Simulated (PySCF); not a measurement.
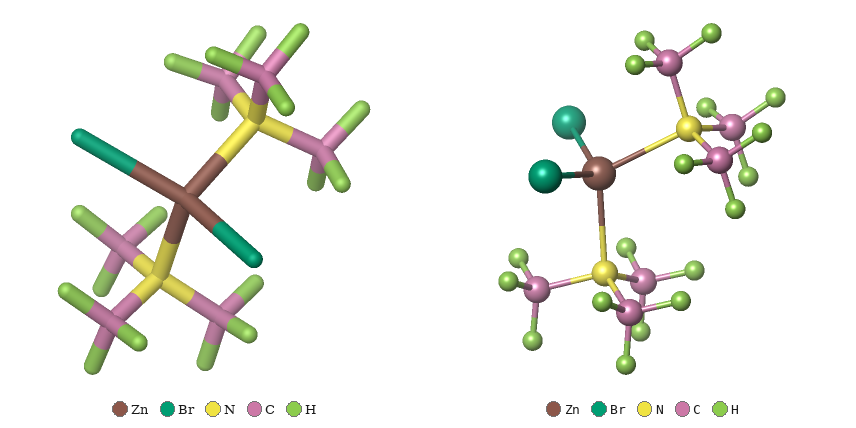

Both panels show the same species.

The computed structure is the end point of a PBE0-D3(BJ)/def2-SVP optimisation. No frequency run is at hand to confirm it as a minimum.

Identify the structure.

Formula C6H18Br2N2Zn. Its SMILES string is `C[N](C)(C)->[Zn]([Br])([Br])<-[N](C)(C)C`. Coordination, clear cases only: 2 N tetrahedral; 6 C tetrahedral.

Run time: the PBE0-D3(BJ)/def2-SVP geometry optimisation behind this (29 atoms in its input) took 25 min of wall time on 2 threads of Intel Xeon Platinum 8259CL, with a peak memory of 3.2 GiB. The host was shared, so the time is rough.
